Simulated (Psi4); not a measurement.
## Single-point calculation, with input and output: C$_{5}$H$_{10}$O (charge +1)

System: C$_{5}$H$_{10}$O, charge +1, multiplicity 2.
Method: wB97M-V/6-31G*, UKS (Psi4 1.11).

The geometry is that of the parent species in another charge or spin state. The geometry comes from this level: PBE0-D4/def2-TZVP.

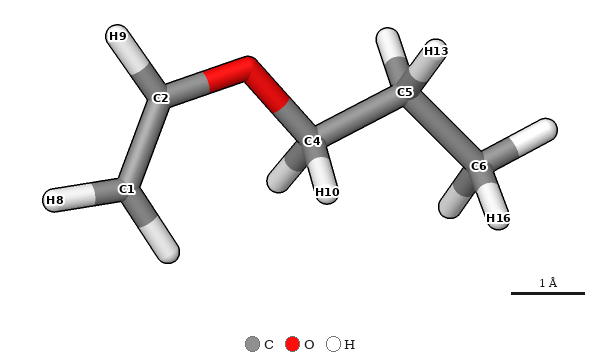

The structure (stick view, seen at a tilt; atoms are numbered from 1 in the order of the input).

## Input (calc.inp)
```
memory 2200 mb

molecule {
  1 2
  C      4.92734749     0.83756441    -1.76258535
  C      4.22075999     1.21178688     0.62060496
  O      1.92513959     0.86933071     1.64769000
  C     -0.00693529     0.00294797     0.02020117
  C     -2.41565580    -0.25756967     1.52378066
  C     -4.58838731    -1.18529292    -0.10573018
  H      3.66278056     0.17818228    -3.22555462
  H      6.86856865     1.20900898    -2.27827271
  H      5.54063920     1.87551538     2.04249158
  H     -0.25301543     1.34873533    -1.54124173
  H      0.54826624    -1.81869132    -0.80636503
  H     -2.08313959    -1.56320035     3.09181871
  H     -2.87684346     1.57425525     2.36387731
  H     -6.32013233    -1.36699008     0.99938166
  H     -4.17567113    -3.03508913    -0.92906495
  H     -4.97372137     0.11956297    -1.66099367
  units au
  symmetry c1
  no_reorient
  no_com
}

set basis 6-31G*
set reference uks
set puream true
set e_convergence 1e-09
set d_convergence 1e-08
set scf_type pk
set dft_radial_points 99
set dft_spherical_points 590
set maxiter 100

energy("wb97m-v")
```

Command:
```bash
psi4 -i calc.inp -o calc.out -n 1
```

## What the program printed
```
Psi4 1.11 release

   => Loading Basis Set <=

    Name: 6-31G*
    Role: ORBITAL
    Keyword: BASIS

         ---------------------------------------------------------
                                   SCF
                              UKS Reference
                        1 Threads,   2098 MiB Core
         ---------------------------------------------------------

  ==> Geometry <==

    Molecular point group: c1
    Full point group: C1

    Geometry (in Bohr), charge = 1, multiplicity = 2:

       Center              X                  Y                   Z               Mass
    ------------   -----------------  -----------------  -----------------  -----------------
         C            4.927347490000     0.837564410000    -1.762585350000    12.000000000000
         C            4.220759990000     1.211786880000     0.620604960000    12.000000000000
         O            1.925139590000     0.869330710000     1.647690000000    15.994914619570
         C           -0.006935290000     0.002947970000     0.020201170000    12.000000000000
         C           -2.415655800000    -0.257569670000     1.523780660000    12.000000000000
         C           -4.588387310000    -1.185292920000    -0.105730180000    12.000000000000
         H            3.662780560000     0.178182280000    -3.225554620000     1.007825032230
         H            6.868568650000     1.209008980000    -2.278272710000     1.007825032230
         H            5.540639200000     1.875515380000     2.042491580000     1.007825032230
         H           -0.253015430000     1.348735330000    -1.541241730000     1.007825032230
         H            0.548266240000    -1.818691320000    -0.806365030000     1.007825032230
         H           -2.083139590000    -1.563200350000     3.091818710000     1.007825032230
         H           -2.876843460000     1.574255250000     2.363877310000     1.007825032230
         H           -6.320132330000    -1.366990080000     0.999381660000     1.007825032230
         H           -4.175671130000    -3.035089130000    -0.929064950000     1.007825032230
         H           -4.973721370000     0.119562970000    -1.660993670000     1.007825032230

  Running in c1 symmetry.

  Rotational constants: A =      0.34722  B =      0.05204  C =      0.04643 [cm^-1]
  Rotational constants: A =  10409.29539  B =   1560.24526  C =   1392.03396 [MHz]
  Nuclear repulsion =  237.624055496150447

  Charge       = 1
  Multiplicity = 2
  Electrons    = 47
  Nalpha       = 24
  Nbeta        = 23

  ==> Algorithm <==

  SCF Algorithm Type is PK.
  DIIS enabled.
  MOM disabled.
  Fractional occupation disabled.
  Guess Type is SAD.
  Energy threshold   = 1.00e-09
  Density threshold  = 1.00e-08
  Integral threshold = 1.00e-12

  ==> Primary Basis <==

  Basis Set: 6-31G*
    Blend: 6-31G*
    Number of shells: 56
    Number of basis functions: 104
    Number of Cartesian functions: 110
    Spherical Harmonics?: true
    Max angular momentum: 2

  ==> DFT Potential <==

   => LibXC <=

    Version 7.1.2

   => Composite Functional: WB97M-V <=

    wB97M-V Hyb-GGA Exchange-Correlation Functional

    Deriv               =              1
    GGA                 =           TRUE
    Meta                =           TRUE

    Exchange Hybrid     =           TRUE
    MP2 Hybrid          =          FALSE

   => Exchange-Correlation Functionals <=

    1.0000   wB97M-V exchange-correlation functional

   => Exact (HF) Exchange <=

    0.8500            HF,LR [omega = 0.3000]
    0.1500               HF

   => LibXC Density Thresholds  <==

    XC_HYB_MGGA_XC_WB97M_V:  1.00E-13

   => VV10 Non-Local Parameters <=

    VV10 B              =     6.0000E+00
    VV10 C              =     1.0000E-02

   => Molecular Quadrature <=

    Radial Scheme          =       TREUTLER
    Pruning Scheme         =           NONE
    Nuclear Scheme         =       TREUTLER

    Blocking Scheme        =         OCTREE
    BS radius alpha        =              1
    Pruning alpha          =              1
    Radial Points          =             99
    Spherical Points       =            590
    Total Points           =         867267
    Total Blocks           =           5983
    Max Points             =            256
    Max Functions          =            101
    Weights Tolerance      =       1.00E-15

  ==> Integral Setup <==

  Using in-core PK algorithm.
   Calculation information:
      Number of atoms:                  16
      Number of AO shells:              56
      Number of primitives:            130
      Number of atomic orbitals:       110
      Number of basis functions:       104

      Integral cutoff                 1.00e-12
      Number of threads:                 1

  Performing in-core PK
  Using 44725590 doubles for integral storage.
  We computed 1058378 shell quartets total.
  Whereas there are 1274406 unique shell quartets.

  Computing range-separated integrals for PK
  We computed 1058378 wK shell quartets total.
  Whereas there are 1274406 wK unique shell quartets.

  ==> DiskJK: Disk-Based J/K Matrices <==

    J tasked:                  Yes
    K tasked:                  Yes
    wK tasked:                 Yes
    Omega:               3.000E-01
    Memory [MiB]:              892
    Schwarz Cutoff:          1E-12

  Cached 12.5% of DFT collocation blocks in 0.599 [GiB].

  Minimum eigenvalue in the overlap matrix is 4.7092374460E-03.
  Reciprocal condition number of the overlap matrix is 8.8349890064E-04.
    Using symmetric orthogonalization.

  ==> Pre-Iterations <==

  SCF Guess: Superposition of Atomic Densities via on-the-fly atomic UHF (no occupation information).

   -------------------------
    Irrep   Nso     Nmo
   -------------------------
     A        104     104
   -------------------------
    Total     104     104
   -------------------------

  ==> Iterations <==

                        Total Energy        Delta E     RMS |[F,P]|

   @UKS iter SAD:  -270.71759636140825   -2.70718e+02   0.00000e+00
   @UKS iter   1:  -271.14117778629469   -4.23581e-01   4.72867e-03 ADIIS/DIIS
   @UKS iter   2:  -271.22038141671658   -7.92036e-02   3.25831e-03 ADIIS/DIIS
   @UKS iter   3:  -271.27680093177383   -5.64195e-02   5.56484e-04 ADIIS/DIIS
   @UKS iter   4:  -271.27862483091519   -1.82390e-03   3.62462e-04 ADIIS/DIIS
   @UKS iter   5:  -271.27949746325771   -8.72632e-04   9.58275e-05 DIIS
   @UKS iter   6:  -271.27976788798861   -2.70425e-04   5.86895e-05 DIIS
   @UKS iter   7:  -271.27989377413888   -1.25886e-04   2.71062e-05 DIIS
   @UKS iter   8:  -271.27993216368776   -3.83895e-05   1.58536e-05 DIIS
   @UKS iter   9:  -271.27994007539940   -7.91171e-06   8.78723e-06 DIIS
   @UKS iter  10:  -271.27994284391889   -2.76852e-06   3.66273e-06 DIIS
   @UKS iter  11:  -271.27994335103421   -5.07115e-07   9.59169e-07 DIIS
   @UKS iter  12:  -271.27994336968180   -1.86476e-08   4.21230e-07 DIIS
   @UKS iter  13:  -271.27994337206962   -2.38782e-09   1.45258e-07 DIIS
   @UKS iter  14:  -271.27994337242410   -3.54476e-10   3.91465e-08 DIIS
   @UKS iter  15:  -271.27994337243990   -1.58025e-11   2.49499e-08 DIIS
   @UKS iter  16:  -271.27994337244672   -6.82121e-12   6.58174e-09 DIIS
  Energy and wave function converged.

  ==> Post-Iterations <==

   Electrons on quadrature grid:
      Nalpha   =   24.0000009539 ; deviation = 9.539e-07
      Nbeta    =   23.0000008165 ; deviation = 8.165e-07
      Ntotal   =   47.0000017704 ; deviation = 1.770e-06

   @Spin Contamination Metric:   1.280179366E-02
   @S^2 Expected:                7.500000000E-01
   @S^2 Observed:                7.628017937E-01
   @S   Expected:                5.000000000E-01
   @S   Observed:                5.000000000E-01

    Orbital Energies [Eh]
    ---------------------

    Alpha Occupied:

       1A    -19.681545     2A    -10.687710     3A    -10.637556
       4A    -10.600593     5A    -10.503225     6A    -10.471189
       7A     -1.477504     8A     -1.169369     9A     -1.095840
      10A     -1.006776    11A     -0.915853    12A     -0.894842
      13A     -0.857387    14A     -0.834168    15A     -0.834034
      16A     -0.749450    17A     -0.721648    18A     -0.721132
      19A     -0.665335    20A     -0.652086    21A     -0.617472
      22A     -0.615044    23A     -0.590290    24A     -0.577229

    Alpha Virtual:

      25A     -0.143857    26A     -0.021577    27A     -0.004734
      28A      0.013738    29A      0.026620    30A      0.057253
      31A      0.067504    32A      0.102363    33A      0.112536
      34A      0.125209    35A      0.140335    36A      0.146332
      37A      0.152470    38A      0.185847    39A      0.194195
      40A      0.219722    41A      0.350429    42A      0.385608
      43A      0.420645    44A      0.451914    45A      0.467696
      46A      0.472126    47A      0.491910    48A      0.493701
      49A      0.517753    50A      0.543032    51A      0.576720
      52A      0.619105    53A      0.644924    54A      0.692478
      55A      0.702326    56A      0.726333    57A      0.761347
      58A      0.773309    59A      0.796297    60A      0.840222
      61A      0.843226    62A      0.856776    63A      0.880581
      64A      0.901874    65A      0.918506    66A      0.930780
      67A      0.963538    68A      0.967199    69A      1.015740
      70A      1.110065    71A      1.208150    72A      1.222351
      73A      1.279425    74A      1.311037    75A      1.338243
      76A      1.458139    77A      1.475818    78A      1.506456
      79A      1.557568    80A      1.672166    81A      1.702588
      82A      1.737777    83A      1.784654    84A      1.848040
      85A      1.886023    86A      1.891404    87A      1.891599
      88A      1.978168    89A      1.997806    90A      1.998785
      91A      2.094979    92A      2.112194    93A      2.122964
      94A      2.223499    95A      2.284467    96A      2.287738
      97A      2.354975    98A      2.433180    99A      2.457121
     100A      2.493506   101A      2.514075   102A      2.619850
     103A      2.873298   104A      2.912719

    Beta Occupied:

       1A    -19.671824     2A    -10.687179     3A    -10.628985
       4A    -10.600872     5A    -10.503228     6A    -10.471193
       7A     -1.460112     8A     -1.149369     9A     -1.088506
      10A     -1.003410    11A     -0.908495    12A     -0.889808
      13A     -0.850656    14A     -0.828441    15A     -0.802327
      16A     -0.741286    17A     -0.715387    18A     -0.701157
      19A     -0.662036    20A     -0.637361    21A     -0.614555
      22A     -0.590160    23A     -0.576708

    Beta Virtual:

      24A     -0.321737    25A     -0.096420    26A     -0.014577
      27A      0.000224    28A      0.016592    29A      0.029479
      30A      0.058643    31A      0.073289    32A      0.103548
      33A      0.114072    34A      0.126616    35A      0.141359
      36A      0.146500    37A      0.157069    38A      0.187815
      39A      0.194693    40A      0.225649    41A      0.357122
      42A      0.398563    43A      0.422375    44A      0.454000
      45A      0.472398    46A      0.482648    47A      0.495277
      48A      0.499342    49A      0.535286    50A      0.545157
      51A      0.578638    52A      0.620296    53A      0.646157
      54A      0.703981    55A      0.709730    56A      0.728272
      57A      0.765422    58A      0.779735    59A      0.807843
      60A      0.841392    61A      0.846219    62A      0.857730
      63A      0.887677    64A      0.903405    65A      0.929456
      66A      0.933296    67A      0.969270    68A      0.985963
      69A      1.020543    70A      1.114891    71A      1.211533
      72A      1.241699    73A      1.298786    74A      1.312768
      75A      1.354456    76A      1.460919    77A      1.479786
      78A      1.550669    79A      1.561877    80A      1.688298
      81A      1.715662    82A      1.741969    83A      1.802819
      84A      1.863233    85A      1.889830    86A      1.892865
      87A      1.895118    88A      1.993408    89A      2.012319
      90A      2.014569    91A      2.110930    92A      2.119770
      93A      2.134977    94A      2.231874    95A      2.287944
      96A      2.291060    97A      2.367835    98A      2.450467
      99A      2.471100   100A      2.503339   101A      2.525222
     102A      2.624031   103A      2.878442   104A      2.925620

    Final Occupation by Irrep:
              A
    DOCC [    23 ]
    SOCC [     1 ]
    NA   [    24 ]
    NB   [    23 ]

  @UKS Final Energy:  -271.27994337244672

   => Energetics <=

    Nuclear Repulsion Energy =            237.6240554961504472
    One-Electron Energy =                -826.4487758180845276
    Two-Electron Energy =                 344.7004102548015112
    DFT Exchange-Correlation Energy =     -27.3393495680394274
    Empirical Dispersion Energy =           0.0000000000000000
    VV10 Nonlocal Energy =                  0.1837162627253679
    Total Energy =                       -271.2799433724467235

  UHF NO Occupations:
  HONO-2 :   22  A 1.9996979
  HONO-1 :   23  A 1.9943077
  HONO-0 :   24  A 1.0000000
  LUNO+0 :   25  A 0.0056923
  LUNO+1 :   26  A 0.0003021
  LUNO+2 :   27  A 0.0001709
  LUNO+3 :   28  A 0.0000722

Computation Completed

Properties will be evaluated at   0.000000,   0.000000,   0.000000 [a0]

Properties computed using the SCF density matrix

 Multipole Moments:

 ------------------------------------------------------------------------------------
     Multipole            Electronic (a.u.)      Nuclear  (a.u.)        Total (a.u.)
 ------------------------------------------------------------------------------------

 L = 1.  Multiply by 2.5417464519 to convert [e a0] to [Debye]
 Dipole X            :        -21.3914020           24.1616225            2.7702205
 Dipole Y            :         -8.5650835            9.1325550            0.5674715
 Dipole Z            :        -13.5898912           13.0152241           -0.5746671
 Magnitude           :                                                    2.8855481

 ------------------------------------------------------------------------------------

	total time  =       1254 seconds =      20.90 minutes

    Psi4 run time: 0:20:54.03
```

## Summary

```json
{"quantity": "outcome", "value": "converged"}
{"quantity": "total energy", "value": "−271.279943 hartree"}
{"quantity": "basis functions", "value": "104"}
{"quantity": "⟨S²⟩", "value": "0.763"}
{"quantity": "hardware", "value": "1 thread of Intel Xeon @ 2.50GHz (Skylake/Cascade Lake), 12 GiB of memory available, shared host"}
{"quantity": "wall time", "value": "21 min"}
{"quantity": "peak memory", "value": "1.3 GiB"}
```
